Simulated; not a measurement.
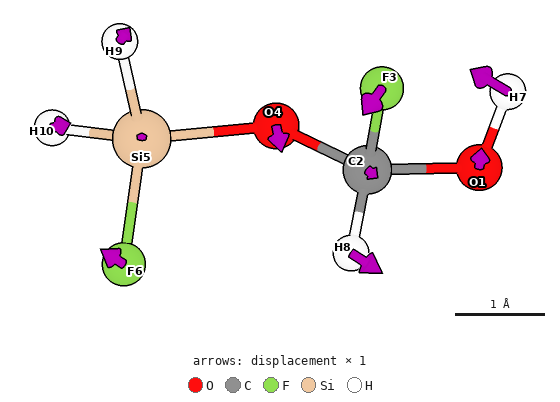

A relaxation of CH₄F₂O₂Si (coarse preliminary run). The starting structure is drawn; purple arrows show the displacements, at their true length. The two geometries are superimposed by the best rigid fit.

Style: ball-and-stick. Shown at a tilt.

The start comes from a force field.

The calculation used an electronic-structure code, RKS PBE-D4/def2-SVP. Set-up: force threshold 0.03 eV/Å; at most 200 steps.

Describe the change and its energy.

Answer. After 10 geometry steps the energy has fallen by 15.8 kcal/mol. Largest force component: 3.6 eV/Å at the start, 0.02 eV/Å at the end. The largest move after the best rigid fit is that of H7, 0.67 Å. Largest moves by element: H 0.67 Å, F 0.50 Å, O 0.34 Å, C 0.17 Å, Si 0.08 Å. Some distances before and after: O1–C2 1.436 → 1.358 Å, C2–F3 1.327 → 1.403 Å, C2–H8 1.055 → 1.112 Å, C2–O4 1.443 → 1.393 Å. Among the angles between lasting bonds that change: C2–O4–Si5 113.4° → 125.1°, O1–C2–F3 102.6° → 111.3°, O4–Si5–H10 110.8° → 103.9°. Among other motions, groups turn about O1–C2 by about 50°, C2–O4 by about 35°. Cost: 10 s on 4 threads of Intel Xeon Platinum 8488C, on a shared host.
